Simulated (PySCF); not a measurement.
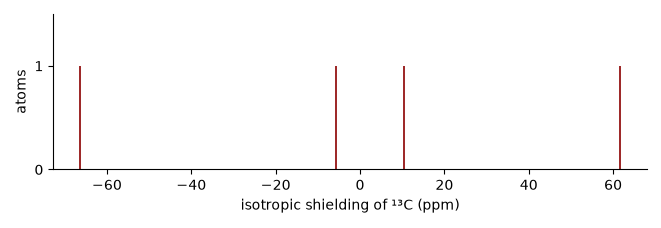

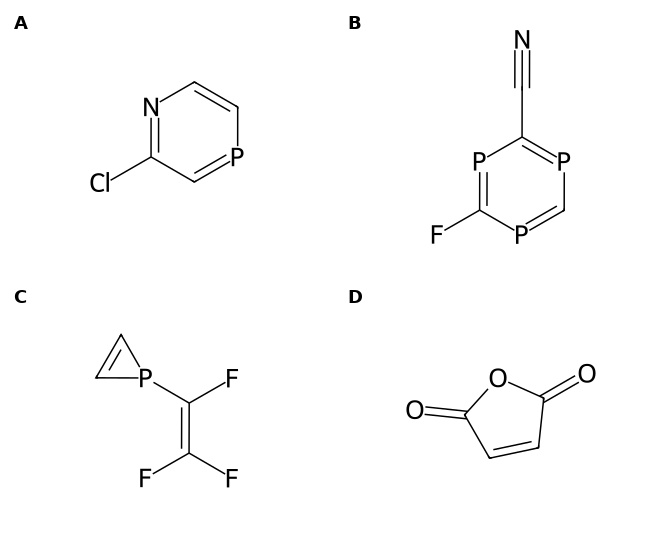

The sticks are computed shieldings of one of the molecules, for one fixed geometry (GFN2-xTB) with near-equal lines merged to their mean. Low shielding means a high chemical shift. Method: GIAO PBE0/pcSseg-1 NMR shielding, non-relativistic, gas phase (PySCF 2.14.0).

> Match the spectrum to a structure.

B, `N#Cc1pcpc(F)p1`. Its 4 C atoms give lines at −66.3, −5.7, 10.5, 61.6 ppm.

The geometry is semi-empirical. Around P such bond lengths and angles can be off by a tenth of an ångström or more and by several degrees, and values that hang on the shape move with them.

Run times: 4 timed runs behind this (PBE0/pcSseg-1 NMR shielding; inputs of 9 to 10 atoms) took 7.8 to 35 s of wall time each, on one thread of AMD EPYC 7R43 or Intel Xeon Platinum 8488C. The hosts were shared, so the times are rough.
